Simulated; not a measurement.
# Alpha-In2S3 ferroelectric layer monolayer in a perpendicular field

Wanted: the out-of-plane response of the alpha-In2S3 ferroelectric layer monolayer. A positive field points along +c.

Main program and level: unnamed code; plane-wave DFT, PBE-D3(BJ), built-in PAW.

**1. The structure**

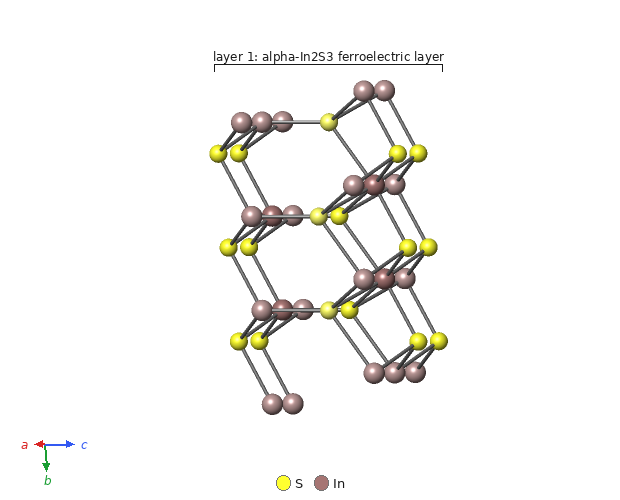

The cell as given, from the side, with the c axis across the page (sulfur yellow, indium brown). 1×2×1 cells are drawn. Some periodic images of atoms are drawn too.

The cell holds 5 atoms: 3 S and 2 In. Cell: a = 3.940 Å, b = 3.940 Å, c = 44.225 Å, α = 90.0°, β = 90.0°, γ = 120.0°. Vacuum lies along c.

**2. Relaxing the slab**

The starting cell is a guess, so the in-plane lattice and the atoms are relaxed first, with the slab cut off from its images along the normal.

Input file input.yaml:

```yaml
crystal:
  lattice:
    - [3.94, 0.0, 0.0]
    - [-1.97, 3.4121400909, 0.0]
    - [0.0, 0.0, 44.2250659216]
  atoms:
    - { symbol: S, position: [0.0, 0.0, 0.4250982923] }
    - { symbol: In, position: [0.3333333333, 0.6666666667, 0.4530998919] }
    - { symbol: S, position: [0.3333333333, 0.6666666667, 0.5089505718] }
    - { symbol: In, position: [0.6666666667, 0.3333333333, 0.5466371936] }
    - { symbol: S, position: [0.0, 0.0, 0.5749017077] }
  periodic: [true, true, false]
kpoints:
  mp_grid: { grid: [12, 12, 1] }
hamiltonian:
  xc: pbe
  dispersion: d3bj
scf:
  occupations: { method: fermi_dirac, width: 0.05 }
  convergence: { dr2_threshold: 1.0e-09 }
relax:
  f_tol: 0.004
  max_steps: 90
  cell: {}
output:
  write_potential: true
  write_density: true
  volumetric_format: npy
```

Started as:

```bash
$ dft run input.yaml --threads 2 --pin off --max-ram 3072MiB --backend cpu --events-out ev --progress --plain --runs-dir out
```

Numbers of over 12 decimals in the logs are rounded to 6 here.

Output:

```text
Warning: relax.cell: scf.convergence.dr2_threshold = 1e-9 eV is looser than the 1.8090195166e-10 eV advised for a relaxation that steers and ends on the stress (1e-10 eV for each atom of the cell: 5, times the square of relax.cell.stress_2d_tol = 0.05 N/m over 16.6 Å (the atoms' height at the walk's start and 5 Å past either face), 3.008e-2 GPa, over a crystal's default 0.05). What an SCF threshold leaves in a stress goes as its square root, and in the free energy as the threshold itself, and one threshold admits the most on a small cell: [figures from the program's tests cut] Set scf.convergence.dr2_threshold to 1.8090195166e-10 eV or tighter. [rest of the remark cut]
Engine: dft, x86_64-unknown-linux-gnu
Pseudopotentials: kind: paw
Pseudopotential: S, paw, valence charge 6, recommended cutoff 420 eV (normal), S.paw
Pseudopotential: In, paw, valence charge 13, recommended cutoff 420 eV (normal), In.paw
Functional definition: PBE
  parameter kappa = 0.804
  parameter beta = 0.066725
  exchange = pbe_x(kappa = kappa, mu = beta*pi^2/3)
  correlation = pbe_c(beta = beta)
Crystal: 5 atoms, lattice volume = 594.554 Å³
Basis set: ecut = 420 eV, 11739 PW (Γ), exchange–correlation on 54×54×600 points (8 copies of the dense FFT grid, shifted against one another)
Bands: 27, of which v1, the nominal top of the filled ones, is band 22 counted from 1 (21 counted from 0)
Symmetry: 6 space group operations
Space group: P3m1 (ITA 156), of the structure as read, at distance tolerance 8.4e-5 Å
k-points: 19 of 144 (time reversal used)
Non-local potential: S, projectors of the file, l = 0: 2, l = 1: 2, l = 2: 2
Non-local potential: In, projectors of the file, l = 0: 2, l = 1: 2, l = 2: 2, l = 3: 2
PAW form: soft (Blöchl's): semilocal exchange-correlation on the pseudo side does not see the compensation charge
PAW one-centre angular grid: S, 110 points (default); XC on 64 Gauss nodes
PAW one-centre angular grid: In, 590 points (default); XC on 64 Gauss nodes
Initial density: superposition of atomic densities (neutral atoms: chi_scale 0, normalization atom), corrected by the library's trained network
Initial wavefunctions: pseudopotential atomic-orbital guess
Functional: x = pbe(κ = 0.804, μ = 0.219515), c = pbe(β = 0.066725)
SCF iter   1: F=—  HF=-13905.623365 eV  |F-HF|=—  |Δ(HF+E_count)|=         —  Δρ=6.07e-4  dr2=1.03e-2  ethr=1.77e-3  ⟨swp⟩=13.3  Hψ=3752  notcnv=0
preconditioner: auto → Resta (q_TF=auto, 1.768 Å⁻¹)  ε∞=1.6  [insulator: Δε(μ)=1.153 eV  Ē_g=12.793 eV  σ=0.050 eV  W_gap=1.00  n_scr=24 (ndim 8)  ℏωp=10.1 eV  f_vac=0.766  D(μ)=0.00/eV (n_scr^D=0)  ε∞_Penn≈1.6  vacuum switching on, ρ_ref=1.2e-2 e/Å³]
SCF iter   2: F=—  HF=-13905.626889 eV  |F-HF|=—  |Δ(HF+E_count)|=   3.52e-3  Δρ=7.08e-4  dr2=3.92e-2  ethr=2.35e-5  ⟨swp⟩=3.5  Hψ=1459  notcnv=0  defer=13
SCF iter   3: F=—  HF=-13905.623442 eV  |F-HF|=—  |Δ(HF+E_count)|=   3.45e-3  Δρ=2.35e-4  dr2=1.84e-3  ethr=2.35e-5  ⟨swp⟩=2.7  Hψ=684  notcnv=0  defer=13
SCF iter   4: F=—  HF=-13905.623627 eV  |F-HF|=—  |Δ(HF+E_count)|=   1.85e-4  Δρ=9.01e-5  dr2=1.29e-4  ethr=4.17e-6  ⟨swp⟩=2.2  Hψ=782  notcnv=0  defer=13
SCF iter   5: F=—  HF=-13905.623731 eV  |F-HF|=—  |Δ(HF+E_count)|=   1.03e-4  Δρ=4.95e-5  dr2=2.84e-5  ethr=2.94e-7  ⟨swp⟩=3.4  Hψ=1012  notcnv=0  defer=13
SCF iter   6: F=—  HF=-13905.623617 eV  |F-HF|=—  |Δ(HF+E_count)|=   1.13e-4  Δρ=2.08e-5  dr2=2.78e-6  ethr=6.46e-8  ⟨swp⟩=2.9  Hψ=883  notcnv=0  defer=13
SCF iter   7: F=—  HF=-13905.623601 eV  |F-HF|=—  |Δ(HF+E_count)|=   1.69e-5  Δρ=6.57e-6  dr2=2.82e-7  ethr=6.31e-9  ⟨swp⟩=3.1  Hψ=1055  notcnv=0  defer=13
SCF iter   8: F=—  HF=-13905.623601 eV  |F-HF|=—  |Δ(HF+E_count)|=   3.36e-7  Δρ=2.07e-6  dr2=4.07e-8  ethr=6.41e-10  ⟨swp⟩=3.0  Hψ=1036  notcnv=0  defer=13
SCF iter   9: F=—  HF=-13905.623601 eV  |F-HF|=—  |Δ(HF+E_count)|=   2.84e-8  Δρ=6.90e-7  dr2=2.83e-9  ethr=9.25e-11  ⟨swp⟩=3.0  Hψ=975  notcnv=0  defer=13
SCF iter  10: F=-13905.623601 eV  HF=-13905.623601 eV  |F-HF|=2.11e-9  |Δ(HF+E_count)|=   2.03e-8  Δρ=2.21e-7  dr2=4.40e-10  ethr=2.27e-12  ⟨swp⟩=11.3  Hψ=4307  notcnv=0
SCF 1 converged in 10 iterations: F = -13905.623601 eV  dr2 = 4.40e-10
  greatest PAW one-centre occupation: 0.985 electrons in one spin orbital (limit 2), on the In atom at site 3 (counted from 0), in its partial waves of l = 2
relax step   1: F+E_penalty+E_count = -13905.62360096 eV  Δ(F+E_penalty+E_count) = +0.000e0 eV  max|allowed force component| = 7.130e-1 eV/Å  Δτ_max = 0.0000 Å  P = -3.097 N/m  Ω = 594.554 Å³  fix = [c, alpha, beta]  reactions: c -0.000 N/m  (10 SCF iters, accepted)
Crystal: 5 atoms, lattice volume = 584.969 Å³
Basis set: ecut = 420 eV, 11595 PW (Γ), exchange–correlation on 54×54×600 points (8 copies of the dense FFT grid, shifted against one another)
Initial density: handed on by an earlier stage of this run
Initial wavefunctions: those handed on with the density
iter 1 solved again at ethr=2.77e-4 eV; its pass at ethr=3.10e-3 eV (dr2=1.22e-1 eV) is discarded
SCF iter   1: F=—  HF=-13905.743602 eV  |F-HF|=—  |Δ(HF+E_count)|=         —  Δρ=3.99e-3  dr2=1.23e-1  ethr=2.77e-4  ⟨swp⟩=2.4  Hψ=4462  notcnv=0
preconditioner: auto → Resta (q_TF=auto, 1.773 Å⁻¹)  ε∞=1.6  [insulator: Δε(μ)=1.264 eV  Ē_g=13.121 eV  σ=0.050 eV  W_gap=1.00  n_scr=24 (ndim 8)  ℏωp=10.2 eV  f_vac=0.775  D(μ)=0.00/eV (n_scr^D=0)  ε∞_Penn≈1.6  vacuum switching on, ρ_ref=1.2e-2 e/Å³]
SCF iter   2: F=—  HF=-13905.744379 eV  |F-HF|=—  |Δ(HF+E_count)|=   7.77e-4  Δρ=2.30e-3  dr2=2.36e-1  ethr=2.77e-4  ⟨swp⟩=6.0  Hψ=1477  notcnv=0  defer=8
SCF iter   3: F=—  HF=-13905.726429 eV  |F-HF|=—  |Δ(HF+E_count)|=   1.80e-2  Δρ=1.72e-3  dr2=5.56e-2  ethr=2.77e-4  ⟨swp⟩=5.2  Hψ=1112  notcnv=0  defer=12
SCF iter   4: F=—  HF=-13905.720859 eV  |F-HF|=—  |Δ(HF+E_count)|=   5.57e-3  Δρ=8.23e-4  dr2=8.75e-3  ethr=1.26e-4  ⟨swp⟩=2.9  Hψ=781  notcnv=0  defer=12
SCF iter   5: F=—  HF=-13905.720118 eV  |F-HF|=—  |Δ(HF+E_count)|=   7.42e-4  Δρ=1.89e-4  dr2=2.69e-4  ethr=1.99e-5  ⟨swp⟩=2.5  Hψ=739  notcnv=0  defer=12
SCF iter   6: F=—  HF=-13905.720195 eV  |F-HF|=—  |Δ(HF+E_count)|=   7.68e-5  Δρ=8.12e-5  dr2=3.24e-5  ethr=6.12e-7  ⟨swp⟩=3.1  Hψ=1051  notcnv=0  defer=12
SCF iter   7: F=—  HF=-13905.720127 eV  |F-HF|=—  |Δ(HF+E_count)|=   6.74e-5  Δρ=2.73e-5  dr2=5.60e-6  ethr=7.36e-8  ⟨swp⟩=3.3  Hψ=1081  notcnv=0  defer=12
SCF iter   8: F=—  HF=-13905.720126 eV  |F-HF|=—  |Δ(HF+E_count)|=   1.20e-6  Δρ=7.71e-6  dr2=1.01e-6  ethr=1.27e-8  ⟨swp⟩=3.3  Hψ=1037  notcnv=0  defer=12
[...]
SCF iter   3: F=—  HF=-13905.738468 eV  |F-HF|=—  |Δ(HF+E_count)|=   5.22e-3  Δρ=6.79e-4  dr2=4.37e-3  ethr=5.28e-5  ⟨swp⟩=3.3  Hψ=853  notcnv=0  defer=15
SCF iter   4: F=—  HF=-13905.738061 eV  |F-HF|=—  |Δ(HF+E_count)|=   4.07e-4  Δρ=2.09e-4  dr2=3.05e-4  ethr=9.94e-6  ⟨swp⟩=2.4  Hψ=834  notcnv=0  defer=15
SCF iter   5: F=—  HF=-13905.738044 eV  |F-HF|=—  |Δ(HF+E_count)|=   1.66e-5  Δρ=5.11e-5  dr2=1.14e-5  ethr=6.94e-7  ⟨swp⟩=2.8  Hψ=872  notcnv=0  defer=15
SCF iter   6: F=—  HF=-13905.737925 eV  |F-HF|=—  |Δ(HF+E_count)|=   1.19e-4  Δρ=1.80e-5  dr2=1.99e-6  ethr=2.59e-8  ⟨swp⟩=3.3  Hψ=1078  notcnv=0  defer=15
SCF iter   7: F=—  HF=-13905.737906 eV  |F-HF|=—  |Δ(HF+E_count)|=   1.88e-5  Δρ=8.95e-6  dr2=8.98e-7  ethr=4.52e-9  ⟨swp⟩=3.2  Hψ=1084  notcnv=0  defer=15
SCF iter   8: F=—  HF=-13905.737906 eV  |F-HF|=—  |Δ(HF+E_count)|=   5.63e-8  Δρ=3.28e-6  dr2=1.13e-7  ethr=2.04e-9  ⟨swp⟩=2.9  Hψ=893  notcnv=0  defer=15
SCF iter   9: F=—  HF=-13905.737906 eV  |F-HF|=—  |Δ(HF+E_count)|=  1.27e-10  Δρ=1.04e-6  dr2=5.07e-9  ethr=2.56e-10  ⟨swp⟩=3.3  Hψ=1046  notcnv=0  defer=15
SCF iter  10: F=-13905.737906 eV  HF=-13905.737906 eV  |F-HF|=3.82e-10  |Δ(HF+E_count)|=   4.38e-9  Δρ=3.07e-7  dr2=4.20e-10  ethr=2.27e-12  ⟨swp⟩=11.6  Hψ=4427  notcnv=0
SCF 3 converged in 10 iterations: F = -13905.737906 eV  dr2 = 4.20e-10
relax step   3: F+E_penalty+E_count = -13905.73790617 eV  Δ(F+E_penalty+E_count) = -1.780e-2 eV  max|allowed force component| = 1.277e-1 eV/Å  Δτ_max = 0.0665 Å  P = -0.284 N/m  Ω = 580.701 Å³  energy of the carried Pulay correction = +5.485e-4 eV  fix = [c, alpha, beta]  reactions: c -0.000 N/m  (10 SCF iters, accepted)
[...]
relax step   4: F+E_penalty+E_count = -13905.73933018 eV  Δ(F+E_penalty+E_count) = -1.424e-3 eV  max|allowed force component| = 4.642e-2 eV/Å  Δτ_max = 0.0081 Å  P = -0.129 N/m  Ω = 578.371 Å³  energy of the carried Pulay correction = +6.421e-4 eV  fix = [c, alpha, beta]  reactions: c -0.000 N/m  (9 SCF iters, accepted)
[...]
relax step   5: F+E_penalty+E_count = -13905.73962542 eV  Δ(F+E_penalty+E_count) = -2.952e-4 eV  max|allowed force component| = 3.379e-3 eV/Å  Δτ_max = 0.0031 Å  P = -0.011 N/m  Ω = 577.048 Å³  energy of the carried Pulay correction = +6.954e-4 eV  fix = [c, alpha, beta]  reactions: c -0.000 N/m  (8 SCF iters, accepted)
Initial wavefunctions: pseudopotential atomic-orbital guess (no wavefunctions were taken with the density)
iter 1 solved again at ethr=2.06e-7 eV; its pass at ethr=3.10e-3 eV (dr2=9.07e-5 eV) is discarded
SCF iter   1: F=—  HF=-13905.739023 eV  |F-HF|=—  |Δ(HF+E_count)|=         —  Δρ=2.03e-5  dr2=4.10e-7  ethr=2.06e-7  ⟨swp⟩=5.5  Hψ=6371  notcnv=0
preconditioner: auto → Resta (q_TF=auto, 1.777 Å⁻¹)  ε∞=1.6  [insulator: Δε(μ)=1.228 eV  Ē_g=13.052 eV  σ=0.050 eV  W_gap=1.00  n_scr=24 (ndim 8)  ℏωp=10.3 eV  f_vac=0.770  D(μ)=0.00/eV (n_scr^D=0)  ε∞_Penn≈1.6  vacuum switching on, ρ_ref=1.2e-2 e/Å³]
SCF iter   2: F=—  HF=-13905.738887 eV  |F-HF|=—  |Δ(HF+E_count)|=   1.36e-4  Δρ=9.39e-6  dr2=8.42e-8  ethr=9.32e-10  ⟨swp⟩=3.4  Hψ=1402  notcnv=0
SCF iter   3: F=—  HF=-13905.738887 eV  |F-HF|=—  |Δ(HF+E_count)|=   1.22e-7  Δρ=1.81e-6  dr2=4.67e-9  ethr=1.91e-10  ⟨swp⟩=2.7  Hψ=1057  notcnv=0
SCF iter   4: F=—  HF=-13905.738887 eV  |F-HF|=—  |Δ(HF+E_count)|=   5.34e-9  Δρ=3.47e-7  dr2=1.73e-9  ethr=2.27e-12  ⟨swp⟩=18.6  Hψ=5167  notcnv=0
SCF iter   5: F=—  HF=-13905.738887 eV  |F-HF|=—  |Δ(HF+E_count)|=  6.73e-11  Δρ=1.64e-7  dr2=1.74e-9  ethr=2.27e-12  ⟨swp⟩=9.5  Hψ=3362  notcnv=0
SCF iter   6: F=-13905.738887 eV  HF=-13905.738887 eV  |F-HF|=0.00e0  |Δ(HF+E_count)|=  1.40e-10  Δρ=7.42e-8  dr2=6.51e-11  ethr=2.27e-12  ⟨swp⟩=7.4  Hψ=3167  notcnv=0
SCF 6 converged in 6 iterations: F = -13905.738887 eV  dr2 = 6.51e-11
relax step   6: F+E_penalty+E_count = -13905.73888725 eV  Δ(F+E_penalty+E_count) = +7.382e-4 eV  max|allowed force component| = 3.353e-3 eV/Å  Δτ_max = 0.0000 Å  P = -0.009 N/m  Ω = 577.048 Å³  fix = [c, alpha, beta]  reactions: c -0.000 N/m  stress off target by 9.28e-3 N/m on what of the cell is left free  SCF on the basis re-selected at this cell (its energy is not comparable with the rows above)  (6 SCF iters)
basis re-selected at this cell: Δ(F+E_penalty+E_count) = +7.382e-4 eV, ΔP = +0.002 N/m vs the last step (what re-selecting the basis moved, of the pressure what is left beyond the Pulay correction that the steps carried, after the strain that the cell walked since its last selection, with what the two solves' SCF thresholds leave and, on support functions, any second-order correction that the steps lacked; it is no m [...]
WARN: The output density's exchange-correlation potential varies sharply where the density is thin. Do not read a vacuum level from v_tot or v_xc, or from such a field of the output density. On a cell that repeats whose density bears no net charge and no dipole along the vacuum's axis use v_es (v_loc + v_h of the components); under efield.dipole_correction with no amplitude use v_es + v_field, which holds any externa [...]
SCF converged after 6 iterations
Free energy (F): -13905.738887 eV
Harris-Foulkes:  -13905.738887 eV  (|F-HF|=0.00e0)
Internal energy: -13905.738887 eV  (E = F + TS)
E sigma→0 (E₀):  -13905.738887 eV
Entropy (-TS):   -0.000000 eV (-0.000 meV/atom)
Fermi energy:    -5.614854 eV
--- Per-component energies (eV) ---
  E_band       = -669.182662
  E_kinetic    = 805.654201
  E_local      = -115316.898831  (includes V_loc(G=0)·N_el)
  E_nonlocal   = 823.256361
  E_hartree    = 57052.891759
  E_xc         = -719.467394
  E_vxc        = -457.896535  (∫ρ·V_xc dr)
  E_paw        = -10115.746800  (= ΣΔE_a)
  E_vpaw       = -629.082428  (= ΣTr[D̂ρ^β])
  E_aug_tail   = 0.000057  (compensation charges beyond the density's cutoff)
  E_ewald      = 53565.748843
  E_disp       = -1.177085  (pairwise vdW)
  E_smearing   = -0.000000  (= −TS)
  E_closure    = -0.000000  (closes the sum)
  Σ components = -13905.738887   (vs F -13905.738887, Δ=0.00e0)
--- Forces (eV/Å), atoms counted from 1 ---
  atom   1  S     -0.00000000    -0.00000000    -0.00027626
  atom   2  In     0.00000000     0.00000000    -0.00113252
  atom   3  S      0.00000000    -0.00000000     0.00335347
  atom   4  In     0.00000000    -0.00000000    -0.00225086
  atom   5  S      0.00000000     0.00000000     0.00030678
  max |Σ_I F_I| component: 6.22e-7 eV/Å
--- 2D stress c σ (N/m, compression-positive) ---
       -0.009277       0.000000       0.000000
        0.000000      -0.009277      -0.000000
        0.000000      -0.000000      -0.000000
  P = ½ c Tr σ = -0.0093 N/m
--- Band table (eV; the first three rows and the last of 19) ---
  k-point 0: bands = [... 18 lower, -6.7270, -6.7270, -6.3420, -6.3420, -5.0722, -3.5209, -2.0313, -1.1488, ... 1 higher]
  k-point 1: bands = [... 18 lower, -6.9266, -6.8650, -6.5661, -6.3115, -4.7672, -3.2402, -1.7536, -1.3521, ... 1 higher]
  k-point 2: bands = [... 18 lower, -7.2612, -7.1564, -6.8140, -6.3006, -4.2441, -2.8989, -1.9752, -1.1379, ... 1 higher]
  k-point 18: bands = [... 18 lower, -8.4584, -8.3789, -7.6954, -6.5142, -3.4256, -3.2289, -1.8431, -0.9831, ... 1 higher]
  the weakly bound empty levels are not read free of the cell's end (no_gap_told)
--- Relaxed structure (5 steps of the walk, 5 accepted, 1 SCFs on fresh bases) ---
  F+E_penalty+E_count = -13905.73888725 eV   max|allowed force component| = 3.353e-3 eV/Å   (the final SCF, on the basis selected at the relaxed cell)
  cell:  # Å, volume = 577.0476 Å³
    - [3.881560, 0.0, 0]
    - [-1.940780, 3.361529, 0]
    - [0, 0, 44.2250659216]
  atoms:
    - { symbol: S, position: [-1.1079323973785184e-17, -3.3306690739077814e-17, 0.428086] }
    - { symbol: In, position: [0.333333, 0.666667, 0.454351] }
    - { symbol: S, position: [0.333333, 0.666667, 0.508501] }
    - { symbol: In, position: [0.666667, 0.333333, 0.545097] }
    - { symbol: S, position: [-1.7606132917650004e-17, -3.3306690739077814e-17, 0.572652] }
```

Wall time 55 s (2 threads of Intel Xeon 6975P-C (Granite Rapids), shared host); peak memory 0.85 GiB.

Step by step:

```csv
step,energy less that of the first step (eV),largest force component (eV/Å),volume (Å³)
1,0.0000,0.7130,594.55
2,-0.0965,0.3586,584.97
3,-0.1143,0.1277,580.70
4,-0.1157,0.0464,578.37
5,-0.1160,0.0034,577.05
6*,-0.1153,0.0034,577.05
```

Relaxation steps marked * repeat the geometry before them on a plane-wave basis chosen anew for their cell, so energy and pressure can jump there.

Forces are held to the 6 operations that the run works with; a distortion that breaks them can't arise in this run.

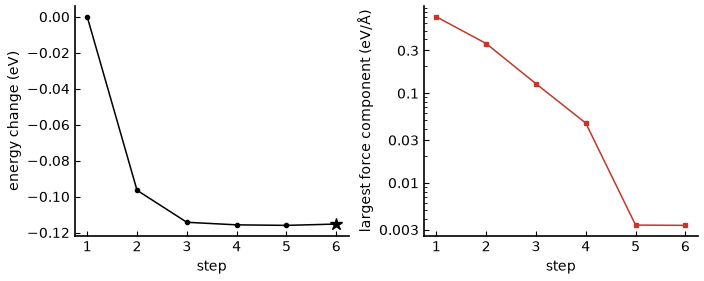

Energy and largest force along the relaxation. Stars mark steps on a basis chosen anew.

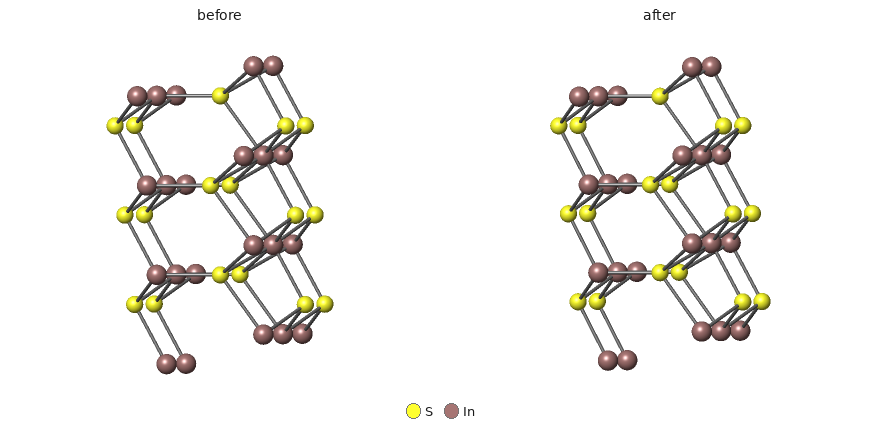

The structure before and after the relaxation, drawn at the same scale.

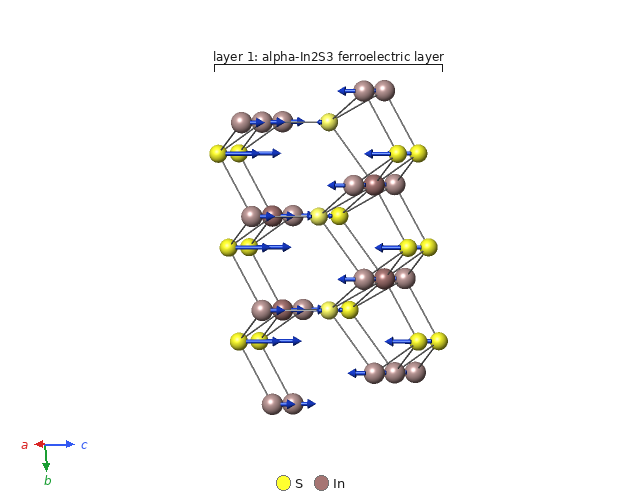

Displacements in the relaxation, exaggerated, measured against the changing cell; the longest in the cell stands for 0.13 Å. 1×2×1 cells are drawn. Some periodic images of atoms are drawn too.

```csv
cell as run,before,after,change
a (Å),3.940,3.882,-1.5 %
b (Å),3.940,3.882,-1.5 %
```

The atoms that moved most (Å, along periodic axes as changes of fractional coordinates times the final cell, across vacuum about the mean position):

```csv
atom,dx,dy,dz,length
S1,0.000,0.000,0.132,0.132
S5,0.000,0.000,-0.099,0.099
In4,0.000,0.000,-0.068,0.068
In2,0.000,0.000,0.055,0.055
S3,0.000,0.000,-0.020,0.020
```

The relaxed structure:

```cif
data_structure
_symmetry_space_group_name_H-M 'P 1'
_symmetry_Int_Tables_number 1
_cell_length_a 3.8816
_cell_length_b 3.8816
_cell_length_c 44.2251
_cell_angle_alpha 90.000
_cell_angle_beta 90.000
_cell_angle_gamma 120.000
_cell_volume 577.05
loop_
_atom_site_label
_atom_site_type_symbol
_atom_site_fract_x
_atom_site_fract_y
_atom_site_fract_z
_atom_site_occupancy
S1 S 0.00000 0.00000 0.42809 1
In2 In 0.33333 0.66667 0.45435 1
S3 S 0.33333 0.66667 0.50850 1
In4 In 0.66667 0.33333 0.54510 1
S5 S 0.00000 0.00000 0.57265 1
```

The lattice constant a goes from 3.940 to 3.882 Å.

[end of part 1 of 2]

[Logs are printed without paths, hosts, clocks, repeated set-up lines and the standing remarks that a program may print on its own settings, such as how far it seeks lower states.]

[Hosts, paths, dates, database ids (printed as entryN), source tags and the programs' standing remarks are cut or masked in the printed files.]

[Maps of the electrostatic potential energy from the program leave out the sawtooth potential of an applied field or a dipole correction, so their vacuum need not be flat; planar profiles and work functions include it.]
